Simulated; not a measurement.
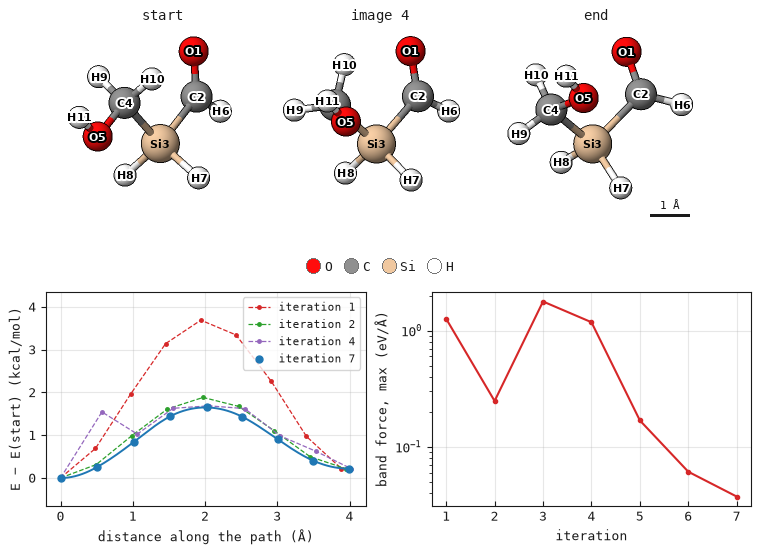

NEB run on C2H6O2Si. Images are numbered from 0 (start) to 8 (end). The plot follows the band through its iterations. The picture is a ball-and-stick view, seen from a free direction.

Theory: RHF/cc-pVDZ.

Input file:
```yaml
crystal:
  periodic: [false, false, false]
  atoms:
    - { symbol: O, position_ang: [-1.112933, 2.145829, 0.372036] }
    - { symbol: C, position_ang: [0.022353, 2.036206, 0.018451] }
    - { symbol: Si, position_ang: [0.804804, 0.281216, -0.233155] }
    - { symbol: C, position_ang: [-0.552532, -0.981283, 0.159549] }
    - { symbol: O, position_ang: [0.000382, -2.265001, -0.026045] }
    - { symbol: H, position_ang: [0.620836, 2.953978, -0.162829] }
    - { symbol: H, position_ang: [1.970906, 0.153907, 0.680437] }
    - { symbol: H, position_ang: [1.278733, 0.176455, -1.638459] }
    - { symbol: H, position_ang: [-1.411456, -0.806351, -0.497687] }
    - { symbol: H, position_ang: [-0.902044, -0.830545, 1.18685] }
    - { symbol: H, position_ang: [-0.653849, -2.921311, 0.161254] }
basis:
  gaussian: { orbitals: cc-pVDZ }
hamiltonian:
  xc: hf
neb:
  order_check: false
  images: 7
  f_tol: 0.05
  max_iterations: 10
  initial_path: idpp
  final_atoms:
    - { symbol: O, position_ang: [-1.09024528, 2.06256224, 0.43458306] }
    - { symbol: C, position_ang: [0.08250411, 1.84497926, 0.41450596] }
    - { symbol: Si, position_ang: [0.74725692, 0.31027499, -0.56585804] }
    - { symbol: C, position_ang: [-0.43787079, -1.13140938, -0.23184459] }
    - { symbol: O, position_ang: [-0.26663349, -1.47871012, 1.12478913] }
    - { symbol: H, position_ang: [0.77123366, 2.53502547, 0.94473391] }
    - { symbol: H, position_ang: [2.13462245, -0.00612885, -0.13890354] }
    - { symbol: H, position_ang: [0.74171904, 0.67713557, -2.00866299] }
    - { symbol: H, position_ang: [-0.22568657, -1.97683438, -0.89661719] }
    - { symbol: H, position_ang: [-1.45953453, -0.79465882, -0.43790724] }
    - { symbol: H, position_ang: [-0.93216551, -2.09913598, 1.38158353] }
```

Command:
```bash
dft run input.yaml --threads 1 --pin off --max-ram 2048MiB --backend cpu --events-out ev --progress --plain --runs-dir out
```

How did the profile develop, and is the result final?

The run is converged, with reservations. The band converged in 7 iterations. The largest component of the band force went from 1.3 to 0.037 eV/Å. The climbing image converged on the top of the path. Its curvatures weren't checked. The iteration limit was low. The first iteration put the highest image at 3.69 kcal/mol. The highest point, image 4, lies 1.65 kcal/mol above the start and 1.43 kcal/mol above the end; the end is at +0.22 kcal/mol relative to the start.

The run behind this (11 atoms in its input) took 1.9 min of wall time on one thread of Arm Neoverse V2. The host was shared with other jobs. The program was a development build.
